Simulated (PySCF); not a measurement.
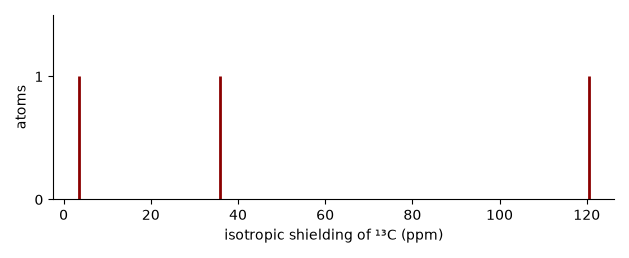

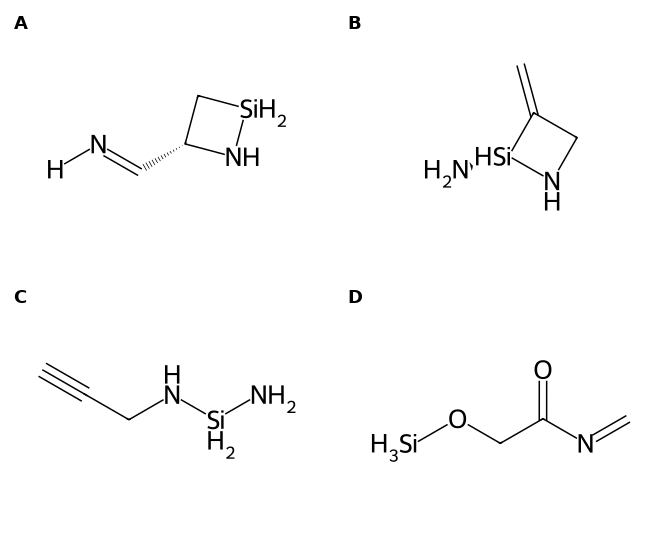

The sticks are computed shieldings of one of the molecules, for one fixed geometry (GFN2-xTB) with near-equal lines merged to their mean. Low shielding means a high chemical shift. Method: GIAO PBE0/pcSseg-1 NMR shielding, non-relativistic, gas phase (PySCF 2.14.0).

**Match the spectrum to a structure.**

D, `C=NC(=O)CO[SiH3]`. Its 3 C atoms give lines at 3.5, 35.9, 120.4 ppm.

The geometry is semi-empirical. Around Si such bond lengths and angles can be off by a tenth of an ångström or more and by several degrees, and values that hang on the shape move with them.

Run times: 4 timed runs behind this (PBE0/pcSseg-1 NMR shielding; inputs of 14 atoms) took 30 to 39 s of wall time each, on one thread of Arm Neoverse N1. The hosts were shared, so the times are rough.
